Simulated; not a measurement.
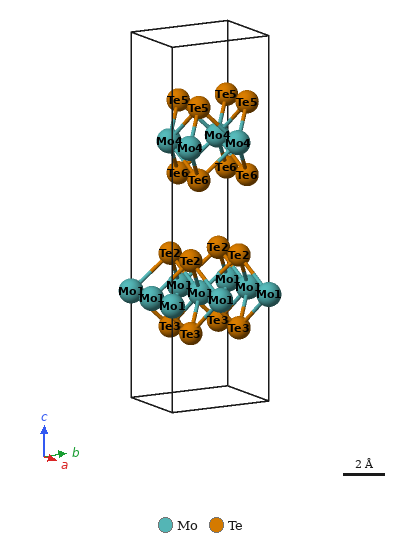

The structure as given in the input (ball-and-stick view of the 2 × 2 repeat of the cell, with the vacuum cut short, seen slightly off an axis; atoms are numbered from 1 in the order of the input). An atom can appear more than once, as a periodic image.

## Geometry relaxation of MoTe2 (part 1 of 2)

System: MoTe2 (slab, 6 atoms in the cell).
Method: DFT PBE+D3(BJ), scalar-relativistic, plane waves, PAW, PAW set soft_1, no spin polarisation.

The input holds or restrains some coordinates. Forces given for the steps count only the free coordinates. Figures and captions count atoms from 1; the log counts them from 0 in places.

## Log
```
Engine: dft, aarch64-unknown-linux-gnu
Pseudopotentials: kind: paw
Pseudopotential: Mo, paw, valence charge 14, recommended cutoff 420 eV (normal), [file]
Pseudopotential: Te, paw, valence charge 16, recommended cutoff 420 eV (normal), [file]
Functional definition: PBE
  parameter kappa = 0.804
  parameter beta = 0.06672455060314922
  exchange = pbe_x(kappa = kappa, mu = beta*pi^2/3)
  correlation = pbe_c(beta = beta)
Crystal: 6 atoms, lattice volume = 263.433 Å³
Basis set: ecut = 420 eV, 5141 PW (Γ), exchange–correlation on 48×48×360 points (8 copies of the dense FFT grid, shifted against one another)
Bands: 56, of which v1, the nominal top of the filled ones, is band 46 counted from 1 (45 counted from 0)
Symmetry: 1 space group operations
k-points: 41 of 81 (time reversal used)
Non-local potential: Mo, projectors of the file, l = 0: 3, l = 1: 2, l = 2: 2, l = 3: 1
Non-local potential: Te, projectors of the file, l = 0: 2, l = 1: 2, l = 2: 2, l = 3: 1
PAW form: soft (Blöchl's): semilocal exchange-correlation on the pseudo side does not see the compensation charge
PAW one-centre angular grid: Mo, 590 points (default); XC on 64 Gauss nodes
PAW one-centre angular grid: Te, 590 points (default); XC on 64 Gauss nodes
Initial density: superposition of atomic densities (neutral atoms: chi_scale 0, normalization atom)
Initial wavefunctions: pseudopotential atomic-orbital guess
Functional: x = pbe(κ = 0.804, μ = 0.2195149727645171), c = pbe(β = 0.06672455060314922)
SCF iter   1: F=—  HF=-37837.817641 eV  |F-HF|=—  |Δ(HF+E_count)|=         —  Δρ=3.69e-2  dr2=4.86e0  ethr=3.10e-3  p=0.000 e·Å  D=1.80e-9 V/Å  ΔV_dip=-0.00 eV  dr2_dipole=1.14e-8  V_vac-E_F(+/−)=4.97/4.97 eV  ⟨swp⟩=11.1  Hψ=10674  notcnv=0
efield: sawtooth ramp at fractional position 0.8884 (placed from the atoms, in the widest stretch of the axis that holds none; the zero of the levels goes with the place), width 0.0400; the density the first Hamiltonian is built on has a dipole p = 0.000 e·Å; the dipole correction subtracts the counter field D = 1.80e-9 V/Å, which shifts the + side's vacuum level by -0.00 eV against the − side's; the planar-averaged density in the ramp window peaks in size at 3.2e-7 e/Å³
preconditioner: auto → Resta (q_TF=auto, 2.290 Å⁻¹)  ε∞=4.2  [insulator: Δε(μ)=1.220 eV  Ē_g=7.679 eV  σ=0.050 eV  W_gap=1.00  n_scr=60 (ndim 8)  ℏωp=13.7 eV  f_vac=0.407  D(μ)=0.00/eV (n_scr^D=0)  ε∞_Penn≈4.2  vacuum switching on, ρ_ref=4.3e-3 e/Å³]
SCF iter   2: F=—  HF=-37836.926428 eV  |F-HF|=—  |Δ(HF+E_count)|=   8.91e-1  Δρ=1.64e-2  dr2=2.93e0  ethr=3.10e-3  p=0.000 e·Å  D=1.12e-5 V/Å  ΔV_dip=-0.00 eV  dr2_dipole=1.32e-7  V_vac-E_F(+/−)=5.41/5.41 eV  ⟨swp⟩=3.0  Hψ=4217  notcnv=0  defer=120
SCF iter   3: F=—  HF=-37836.631685 eV  |F-HF|=—  |Δ(HF+E_count)|=   2.95e-1  Δρ=1.20e-2  dr2=4.61e-1  ethr=3.10e-3  p=-0.000 e·Å  D=-2.64e-5 V/Å  ΔV_dip=0.00 eV  dr2_dipole=2.61e-8  V_vac-E_F(+/−)=4.58/4.58 eV  ⟨swp⟩=2.7  Hψ=2980  notcnv=0  defer=120
SCF iter   4: F=—  HF=-37836.556946 eV  |F-HF|=—  |Δ(HF+E_count)|=   7.47e-2  Δρ=5.17e-3  dr2=8.93e-2  ethr=5.01e-4  p=-0.000 e·Å  D=-4.96e-6 V/Å  ΔV_dip=0.00 eV  dr2_dipole=5.55e-10  V_vac-E_F(+/−)=4.48/4.48 eV  ⟨swp⟩=2.0  Hψ=3069  notcnv=0  defer=120
SCF iter   5: F=—  HF=-37836.540492 eV  |F-HF|=—  |Δ(HF+E_count)|=   1.65e-2  Δρ=1.01e-3  dr2=4.43e-3  ethr=9.71e-5  p=-0.000 e·Å  D=-1.89e-5 V/Å  ΔV_dip=0.00 eV  dr2_dipole=3.92e-8  V_vac-E_F(+/−)=4.34/4.34 eV  ⟨swp⟩=2.0  Hψ=3106  notcnv=0  defer=120
SCF iter   6: F=—  HF=-37836.540789 eV  |F-HF|=—  |Δ(HF+E_count)|=   2.97e-4  Δρ=4.63e-4  dr2=6.17e-3  ethr=4.81e-6  p=0.000 e·Å  D=5.17e-5 V/Å  ΔV_dip=-0.00 eV  dr2_dipole=4.64e-7  V_vac-E_F(+/−)=4.31/4.31 eV  ⟨swp⟩=2.1  Hψ=2900  notcnv=0  defer=120
SCF iter   7: F=—  HF=-37836.540426 eV  |F-HF|=—  |Δ(HF+E_count)|=   3.63e-4  Δρ=2.19e-4  dr2=2.52e-4  ethr=4.81e-6  p=-0.000 e·Å  D=-1.22e-6 V/Å  ΔV_dip=0.00 eV  dr2_dipole=1.20e-9  V_vac-E_F(+/−)=4.27/4.27 eV  ⟨swp⟩=2.0  Hψ=2460  notcnv=0  defer=120
SCF iter   8: F=—  HF=-37836.540389 eV  |F-HF|=—  |Δ(HF+E_count)|=   3.76e-5  Δρ=4.56e-5  dr2=1.24e-5  ethr=2.74e-7  p=-0.000 e·Å  D=-3.97e-6 V/Å  ΔV_dip=0.00 eV  dr2_dipole=9.75e-11  V_vac-E_F(+/−)=4.25/4.25 eV  ⟨swp⟩=3.1  Hψ=4429  notcnv=0  defer=120
SCF iter   9: F=—  HF=-37836.540431 eV  |F-HF|=—  |Δ(HF+E_count)|=   4.26e-5  Δρ=2.60e-5  dr2=4.04e-6  ethr=1.34e-8  p=-0.000 e·Å  D=-2.71e-7 V/Å  ΔV_dip=0.00 eV  dr2_dipole=7.23e-9  V_vac-E_F(+/−)=4.25/4.25 eV  ⟨swp⟩=3.0  Hψ=4128  notcnv=0  defer=120
SCF iter  10: F=—  HF=-37836.540431 eV  |F-HF|=—  |Δ(HF+E_count)|=   2.19e-7  Δρ=2.23e-5  dr2=4.12e-6  ethr=4.39e-9  p=-0.000 e·Å  D=-1.21e-5 V/Å  ΔV_dip=0.00 eV  dr2_dipole=1.84e-8  V_vac-E_F(+/−)=4.25/4.25 eV  ⟨swp⟩=2.0  Hψ=3111  notcnv=0  defer=120
SCF iter  11: F=—  HF=-37836.540431 eV  |F-HF|=—  |Δ(HF+E_count)|=   3.35e-7  Δρ=7.20e-6  dr2=3.90e-7  ethr=4.39e-9  p=-0.000 e·Å  D=-4.46e-6 V/Å  ΔV_dip=0.00 eV  dr2_dipole=1.34e-10  V_vac-E_F(+/−)=4.25/4.25 eV  ⟨swp⟩=1.4  Hψ=2267  notcnv=0  defer=120
iter 12 did not close the SCF: its close was put off until two iterations running show no level that it waits for move by more than its bar (scf_convergence_deferred on its scf_iter line)
SCF iter  12: F=-37836.540431 eV  HF=-37836.540431 eV  |F-HF|=8.24e-8  |Δ(HF+E_count)|=   1.71e-8  Δρ=3.35e-6  dr2=8.90e-8  ethr=2.45e-10  p=-0.000 e·Å  D=-1.19e-5 V/Å  ΔV_dip=0.00 eV  dr2_dipole=9.20e-9  V_vac-E_F(+/−)=4.25/4.25 eV  ⟨swp⟩=20.7  Hψ=17928  notcnv=0
iter 13 did not close the SCF: its close was put off until two iterations running show no level that it waits for move by more than its bar (scf_convergence_deferred on its scf_iter line)
SCF iter  13: F=-37836.540431 eV  HF=-37836.540431 eV  |F-HF|=2.84e-9  |Δ(HF+E_count)|=   4.23e-9  Δρ=7.01e-7  dr2=4.06e-9  ethr=9.67e-11  p=-0.000 e·Å  D=-1.17e-6 V/Å  ΔV_dip=0.00 eV  dr2_dipole=1.65e-9  V_vac-E_F(+/−)=4.25/4.25 eV  ⟨swp⟩=8.1  Hψ=14715  notcnv=0
SCF iter  14: F=-37836.540431 eV  HF=-37836.540431 eV  |F-HF|=3.34e-9  |Δ(HF+E_count)|=   1.45e-9  Δρ=5.14e-7  dr2=3.11e-9  ethr=4.41e-12  p=-0.000 e·Å  D=-6.88e-6 V/Å  ΔV_dip=0.00 eV  dr2_dipole=9.88e-10  V_vac-E_F(+/−)=4.25/4.25 eV  ⟨swp⟩=7.5  Hψ=13214  notcnv=0
SCF 1 converged in 14 iterations: F = -37836.540431 eV  dr2 = 3.11e-9
  greatest PAW one-centre occupation: 0.999 electrons in one spin orbital (limit 2), on the Mo atom at site 3 (counted from 0), in its partial waves of l = 0
relax step   1: F+E_penalty+E_count = -37836.54043108 eV  Δ(F+E_penalty+E_count) = +0.000e0 eV  max|allowed force component| = 2.708e-2 eV/Å  Δτ_max = 0.0000 Å  (14 SCF iters, dr2 threshold 2.25e-7 eV, accepted)
Initial density: handed on by an earlier stage of this run
Initial wavefunctions: those handed on with the density
iter 1 solved again at ethr=7.35e-5 eV; its pass at ethr=3.10e-3 eV (dr2=6.76e-2 eV) is discarded
SCF iter   1: F=—  HF=-37836.551525 eV  |F-HF|=—  |Δ(HF+E_count)|=         —  Δρ=5.44e-3  dr2=6.68e-2  ethr=7.35e-5  p=-0.000 e·Å  D=-7.15e-6 V/Å  ΔV_dip=0.00 eV  dr2_dipole=2.18e-3  V_vac-E_F(+/−)=4.25/4.25 eV  ⟨swp⟩=2.0  Hψ=8297  notcnv=0  defer=119
efield: sawtooth ramp at fractional position 0.8884 (handed on by an earlier solve), width 0.0400; the density the first Hamiltonian is built on has a dipole p = -0.000 e·Å; the dipole correction subtracts the counter field D = -7.15e-6 V/Å, which shifts the + side's vacuum level by +0.00 eV against the − side's; the planar-averaged density in the ramp window peaks in size at 1.2e-6 e/Å³
preconditioner: auto → Resta (q_TF=auto, 2.290 Å⁻¹)  ε∞=4.5  [insulator: Δε(μ)=1.114 eV  Ē_g=7.289 eV  σ=0.050 eV  W_gap=1.00  n_scr=60 (ndim 8)  ℏωp=13.7 eV  f_vac=0.420  D(μ)=0.00/eV (n_scr^D=0)  ε∞_Penn≈4.5  vacuum switching on, ρ_ref=3.9e-3 e/Å³]
SCF iter   2: F=—  HF=-37836.542722 eV  |F-HF|=—  |Δ(HF+E_count)|=   8.80e-3  Δρ=2.88e-3  dr2=1.95e-2  ethr=7.26e-5  p=0.008 e·Å  D=5.78e-3 V/Å  ΔV_dip=-0.14 eV  dr2_dipole=1.55e-3  V_vac-E_F(+/−)=4.14/4.28 eV  ⟨swp⟩=2.0  Hψ=2762  notcnv=0  defer=119
SCF iter   3: F=—  HF=-37836.541228 eV  |F-HF|=—  |Δ(HF+E_count)|=   1.49e-3  Δρ=1.56e-3  dr2=1.16e-2  ethr=2.11e-5  p=-0.001 e·Å  D=-9.92e-4 V/Å  ΔV_dip=0.02 eV  dr2_dipole=1.35e-3  V_vac-E_F(+/−)=4.25/4.23 eV  ⟨swp⟩=2.0  Hψ=3381  notcnv=0  defer=119
SCF iter   4: F=—  HF=-37836.540397 eV  |F-HF|=—  |Δ(HF+E_count)|=   8.31e-4  Δρ=3.24e-4  dr2=6.23e-4  ethr=1.26e-5  p=0.002 e·Å  D=1.06e-3 V/Å  ΔV_dip=-0.03 eV  dr2_dipole=2.75e-5  V_vac-E_F(+/−)=4.23/4.26 eV  ⟨swp⟩=2.0  Hψ=2464  notcnv=0  defer=119
SCF iter   5: F=—  HF=-37836.540417 eV  |F-HF|=—  |Δ(HF+E_count)|=   2.06e-5  Δρ=2.47e-4  dr2=6.05e-4  ethr=6.77e-7  p=0.001 e·Å  D=5.01e-4 V/Å  ΔV_dip=-0.01 eV  dr2_dipole=1.73e-6  V_vac-E_F(+/−)=4.23/4.24 eV  ⟨swp⟩=2.1  Hψ=3011  notcnv=0  defer=119
SCF iter   6: F=—  HF=-37836.540376 eV  |F-HF|=—  |Δ(HF+E_count)|=   4.13e-5  Δρ=1.02e-4  dr2=1.06e-4  ethr=6.58e-7  p=0.000 e·Å  D=2.34e-4 V/Å  ΔV_dip=-0.01 eV  dr2_dipole=1.74e-7  V_vac-E_F(+/−)=4.24/4.25 eV  ⟨swp⟩=1.6  Hψ=2228  notcnv=0  defer=119
SCF iter   7: F=—  HF=-37836.540375 eV  |F-HF|=—  |Δ(HF+E_count)|=   1.48e-6  Δρ=4.58e-5  dr2=1.87e-5  ethr=1.15e-7  p=0.000 e·Å  D=1.10e-4 V/Å  ΔV_dip=-0.00 eV  dr2_dipole=2.14e-6  V_vac-E_F(+/−)=4.25/4.25 eV  ⟨swp⟩=2.0  Hψ=2486  notcnv=0  defer=119
SCF iter   8: F=—  HF=-37836.540414 eV  |F-HF|=—  |Δ(HF+E_count)|=   3.96e-5  Δρ=9.88e-6  dr2=6.86e-7  ethr=2.03e-8  p=-0.000 e·Å  D=-6.72e-5 V/Å  ΔV_dip=0.00 eV  dr2_dipole=9.76e-9  V_vac-E_F(+/−)=4.25/4.25 eV  ⟨swp⟩=2.0  Hψ=2842  notcnv=0  defer=120
SCF iter   9: F=—  HF=-37836.540415 eV  |F-HF|=—  |Δ(HF+E_count)|=   2.37e-7  Δρ=4.84e-6  dr2=2.76e-7  ethr=7.45e-10  p=-0.000 e·Å  D=-1.33e-4 V/Å  ΔV_dip=0.00 eV  dr2_dipole=2.33e-8  V_vac-E_F(+/−)=4.25/4.25 eV  ⟨swp⟩=2.1  Hψ=2845  notcnv=0  defer=120
SCF iter  10: F=—  HF=-37836.540415 eV  |F-HF|=—  |Δ(HF+E_count)|=   1.10e-8  Δρ=3.09e-6  dr2=8.71e-8  ethr=3.00e-10  p=-0.000 e·Å  D=-1.19e-4 V/Å  ΔV_dip=0.00 eV  dr2_dipole=2.85e-8  V_vac-E_F(+/−)=4.25/4.25 eV  ⟨swp⟩=2.1  Hψ=2624  notcnv=0  defer=120
iter 11 did not close the SCF: its close was put off until two iterations running show no level that it waits for move by more than its bar (scf_convergence_deferred on its scf_iter line)
SCF iter  11: F=-37836.540415 eV  HF=-37836.540415 eV  |F-HF|=6.21e-9  |Δ(HF+E_count)|=   3.77e-9  Δρ=1.15e-6  dr2=9.91e-9  ethr=4.98e-11  p=-0.000 e·Å  D=-1.34e-4 V/Å  ΔV_dip=0.00 eV  dr2_dipole=3.38e-9  V_vac-E_F(+/−)=4.25/4.25 eV  ⟨swp⟩=18.8  Hψ=16285  notcnv=0
iter 12 did not close the SCF: its close was put off until two iterations running show no level that it waits for move by more than its bar (scf_convergence_deferred on its scf_iter line)
SCF iter  12: F=-37836.540415 eV  HF=-37836.540415 eV  |F-HF|=5.60e-10  |Δ(HF+E_count)|=   2.82e-9  Δρ=4.08e-7  dr2=1.24e-9  ethr=1.08e-11  p=-0.000 e·Å  D=-1.43e-4 V/Å  ΔV_dip=0.00 eV  dr2_dipole=5.23e-12  V_vac-E_F(+/−)=4.25/4.25 eV  ⟨swp⟩=7.5  Hψ=13494  notcnv=0
SCF iter  13: F=-37836.540415 eV  HF=-37836.540415 eV  |F-HF|=5.17e-10  |Δ(HF+E_count)|=  2.55e-10  Δρ=1.77e-7  dr2=5.41e-10  ethr=1.34e-12  p=-0.000 e·Å  D=-1.43e-4 V/Å  ΔV_dip=0.00 eV  dr2_dipole=1.24e-10  V_vac-E_F(+/−)=4.25/4.25 eV  ⟨swp⟩=6.5  Hψ=12542  notcnv=0
SCF 2 converged in 13 iterations: F = -37836.540415 eV  dr2 = 5.41e-10
[... from here on the iterations of each SCF are left out, up to the last one ...]
relax step   2: F+E_penalty+E_count = -37836.54041456 eV  Δ(F+E_penalty+E_count) = +1.652e-5 eV  max|allowed force component| = 1.190e-1 eV/Å  Δτ_max = 0.1185 Å  (13 SCF iters, rejected (line search))
efield: sawtooth ramp at fractional position 0.8884 (handed on by an earlier solve), width 0.0400; the density the first Hamiltonian is built on has a dipole p = -0.000 e·Å; the dipole correction subtracts the counter field D = -1.43e-4 V/Å, which shifts the + side's vacuum level by +0.00 eV against the − side's; the planar-averaged density in the ramp window peaks in size at 1.2e-6 e/Å³
preconditioner: auto → Resta (q_TF=auto, 2.290 Å⁻¹)  ε∞=4.5  [insulator: Δε(μ)=1.158 eV  Ē_g=7.298 eV  σ=0.050 eV  W_gap=1.00  n_scr=60 (ndim 8)  ℏωp=13.7 eV  f_vac=0.422  D(μ)=0.00/eV (n_scr^D=0)  ε∞_Penn≈4.5  vacuum switching on, ρ_ref=3.9e-3 e/Å³]
SCF 3 converged in 14 iterations: F = -37836.540431 eV  dr2 = 5.27e-11
relax step   3: F+E_penalty+E_count = -37836.54043108 eV  Δ(F+E_penalty+E_count) = -3.398e-9 eV  max|allowed force component| = 2.707e-2 eV/Å  Δτ_max = 0.0000 Å  (14 SCF iters, accepted)
efield: sawtooth ramp at fractional position 0.8884 (handed on by an earlier solve), width 0.0400; the density the first Hamiltonian is built on has a dipole p = -0.000 e·Å; the dipole correction subtracts the counter field D = -4.70e-6 V/Å, which shifts the + side's vacuum level by +0.00 eV against the − side's; the planar-averaged density in the ramp window peaks in size at 1.2e-6 e/Å³
SCF 4 converged in 11 iterations: F = -37836.540415 eV  dr2 = 2.15e-8
relax step   4: F+E_penalty+E_count = -37836.54041502 eV  Δ(F+E_penalty+E_count) = +1.606e-5 eV  max|allowed force component| = 1.190e-1 eV/Å  Δτ_max = 0.1185 Å  (11 SCF iters, dr2 threshold 4.58e-8 eV, rejected (line search))
efield: sawtooth ramp at fractional position 0.8884 (handed on by an earlier solve), width 0.0400; the density the first Hamiltonian is built on has a dipole p = -0.000 e·Å; the dipole correction subtracts the counter field D = -1.32e-4 V/Å, which shifts the + side's vacuum level by +0.00 eV against the − side's; the planar-averaged density in the ramp window peaks in size at 1.4e-6 e/Å³
preconditioner: auto → Resta (q_TF=auto, 2.290 Å⁻¹)  ε∞=4.5  [insulator: Δε(μ)=1.147 eV  Ē_g=7.297 eV  σ=0.050 eV  W_gap=1.00  n_scr=60 (ndim 8)  ℏωp=13.7 eV  f_vac=0.422  D(μ)=0.00/eV (n_scr^D=0)  ε∞_Penn≈4.5  vacuum switching on, ρ_ref=3.9e-3 e/Å³]
SCF 5 converged in 9 iterations: F = -37836.541817 eV  dr2 = 4.55e-8
relax step   5: F+E_penalty+E_count = -37836.54181656 eV  Δ(F+E_penalty+E_count) = -1.385e-3 eV  max|allowed force component| = 5.184e-3 eV/Å  Δτ_max = 0.0571 Å  (9 SCF iters, dr2 threshold 4.58e-8 eV, accepted)
efield: sawtooth ramp at fractional position 0.8884 (handed on by an earlier solve), width 0.0400; the density the first Hamiltonian is built on has a dipole p = -0.000 e·Å; the dipole correction subtracts the counter field D = -3.75e-5 V/Å, which shifts the + side's vacuum level by +0.00 eV against the − side's; the planar-averaged density in the ramp window peaks in size at 1.5e-6 e/Å³
preconditioner: auto → Resta (q_TF=auto, 2.290 Å⁻¹)  ε∞=4.5  [insulator: Δε(μ)=1.140 eV  Ē_g=7.301 eV  σ=0.050 eV  W_gap=1.00  n_scr=60 (ndim 8)  ℏωp=13.7 eV  f_vac=0.422  D(μ)=0.00/eV (n_scr^D=0)  ε∞_Penn≈4.5  vacuum switching on, ρ_ref=3.9e-3 e/Å³]
SCF 6 converged in 11 iterations: F = -37836.542019 eV  dr2 = 3.37e-10
relax step   6: F+E_penalty+E_count = -37836.54201867 eV  Δ(F+E_penalty+E_count) = -2.021e-4 eV  max|allowed force component| = 3.927e-3 eV/Å  Δτ_max = 0.0358 Å  (11 SCF iters, accepted)
SCF iter   1: F=—  HF=-37836.541992 eV  |F-HF|=—  |Δ(HF+E_count)|=         —  Δρ=1.81e-4  dr2=7.15e-5  ethr=7.75e-7  p=-0.000 e·Å  D=-1.39e-5 V/Å  ΔV_dip=0.00 eV  dr2_dipole=2.23e-6  V_vac-E_F(+/−)=4.25/4.25 eV  ⟨swp⟩=3.0  Hψ=4282  notcnv=0  defer=120
efield: sawtooth ramp at fractional position 0.8884 (handed on by an earlier solve), width 0.0400; the density the first Hamiltonian is built on has a dipole p = -0.000 e·Å; the dipole correction subtracts the counter field D = -1.39e-5 V/Å, which shifts the + side's vacuum level by +0.00 eV against the − side's; the planar-averaged density in the ramp window peaks in size at 1.5e-6 e/Å³
preconditioner: auto → Resta (q_TF=auto, 2.290 Å⁻¹)  ε∞=4.5  [insulator: Δε(μ)=1.142 eV  Ē_g=7.299 eV  σ=0.050 eV  W_gap=1.00  n_scr=60 (ndim 8)  ℏωp=13.7 eV  f_vac=0.422  D(μ)=0.00/eV (n_scr^D=0)  ε∞_Penn≈4.5  vacuum switching on, ρ_ref=3.9e-3 e/Å³]
SCF iter   2: F=—  HF=-37836.541980 eV  |F-HF|=—  |Δ(HF+E_count)|=   1.24e-5  Δρ=9.54e-5  dr2=1.98e-5  ethr=7.77e-8  p=-0.000 e·Å  D=-2.01e-4 V/Å  ΔV_dip=0.00 eV  dr2_dipole=1.53e-6  V_vac-E_F(+/−)=4.26/4.25 eV  ⟨swp⟩=1.5  Hψ=2739  notcnv=0  defer=120
SCF iter   3: F=—  HF=-37836.541977 eV  |F-HF|=—  |Δ(HF+E_count)|=   3.12e-6  Δρ=4.79e-5  dr2=1.11e-5  ethr=2.15e-8  p=0.000 e·Å  D=2.32e-5 V/Å  ΔV_dip=-0.00 eV  dr2_dipole=1.50e-6  V_vac-E_F(+/−)=4.25/4.25 eV  ⟨swp⟩=2.0  Hψ=3136  notcnv=0  defer=120
SCF iter   4: F=—  HF=-37836.541974 eV  |F-HF|=—  |Δ(HF+E_count)|=   2.31e-6  Δρ=6.63e-6  dr2=1.94e-7  ethr=1.20e-8  p=-0.000 e·Å  D=-5.28e-5 V/Å  ΔV_dip=0.00 eV  dr2_dipole=7.48e-8  V_vac-E_F(+/−)=4.25/4.25 eV  ⟨swp⟩=2.0  Hψ=2444  notcnv=0  defer=120
SCF iter   5: F=—  HF=-37836.542024 eV  |F-HF|=—  |Δ(HF+E_count)|=   4.92e-5  Δρ=5.69e-6  dr2=4.02e-7  ethr=2.11e-10  p=-0.000 e·Å  D=-2.80e-6 V/Å  ΔV_dip=0.00 eV  dr2_dipole=2.81e-8  V_vac-E_F(+/−)=4.25/4.25 eV  ⟨swp⟩=3.2  Hψ=3898  notcnv=0  defer=120
SCF iter   6: F=—  HF=-37836.542023 eV  |F-HF|=—  |Δ(HF+E_count)|=   3.54e-8  Δρ=1.26e-6  dr2=9.50e-9  ethr=2.11e-10  p=-0.000 e·Å  D=-1.26e-5 V/Å  ΔV_dip=0.00 eV  dr2_dipole=7.37e-11  V_vac-E_F(+/−)=4.25/4.25 eV  ⟨swp⟩=2.0  Hψ=2578  notcnv=0  defer=120
SCF iter   7: F=—  HF=-37836.542023 eV  |F-HF|=—  |Δ(HF+E_count)|=   3.36e-9  Δρ=1.08e-6  dr2=1.29e-8  ethr=9.78e-12  p=-0.000 e·Å  D=-1.12e-5 V/Å  ΔV_dip=0.00 eV  dr2_dipole=3.17e-9  V_vac-E_F(+/−)=4.25/4.25 eV  ⟨swp⟩=15.0  Hψ=15200  notcnv=0
SCF iter   8: F=-37836.542023 eV  HF=-37836.542023 eV  |F-HF|=3.49e-10  |Δ(HF+E_count)|=   1.10e-9  Δρ=2.19e-7  dr2=7.01e-10  ethr=9.78e-12  p=-0.000 e·Å  D=-5.21e-6 V/Å  ΔV_dip=0.00 eV  dr2_dipole=9.42e-12  V_vac-E_F(+/−)=4.25/4.25 eV  ⟨swp⟩=7.6  Hψ=13255  notcnv=0
SCF 7 converged in 8 iterations: F = -37836.542023 eV  dr2 = 7.01e-10
relax step   7: F+E_penalty+E_count = -37836.54202349 eV  Δ(F+E_penalty+E_count) = -4.823e-6 eV  max|allowed force component| = 3.953e-4 eV/Å  Δτ_max = 0.0039 Å  (8 SCF iters, accepted)
```

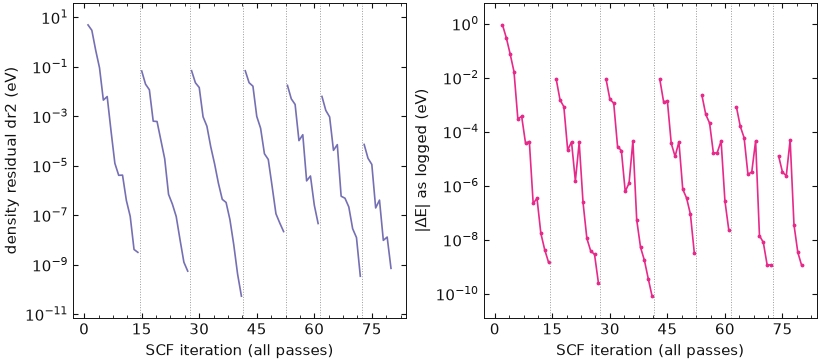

Convergence of the self-consistent field: density residual dr2 and size of the energy change against the SCF iteration. The dotted lines part the SCF passes of the relaxation: geometry steps, rejected trials and re-solves on a re-selected basis. The 7 passes take 8 to 14 iterations each, 80 in all.

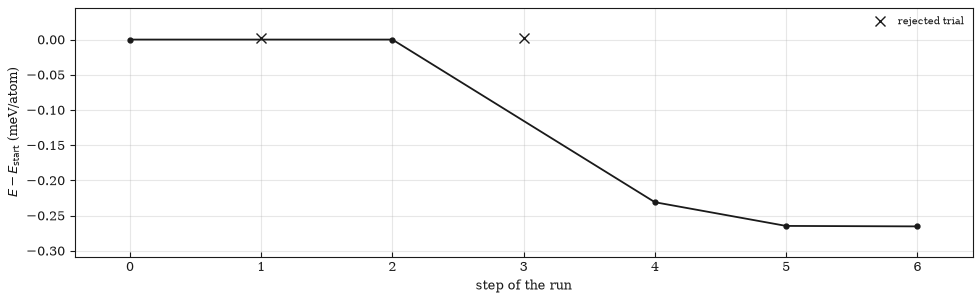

Progress of the restrained relaxation, step by step (the first geometry is step 0 here and step 1 in the log).

Cost: a run of the PBE+D3(BJ) relaxation behind this (6 atoms in its input) took 10 min of wall time on one thread of Arm Neoverse V1, with a peak memory of 0.72 GiB. Command: `dft run input.yaml --threads 1 --pin off --max-ram 3072MiB --backend cpu --events-out ev --progress --plain --runs-dir out`. The host was shared with other jobs. The program was a development build.
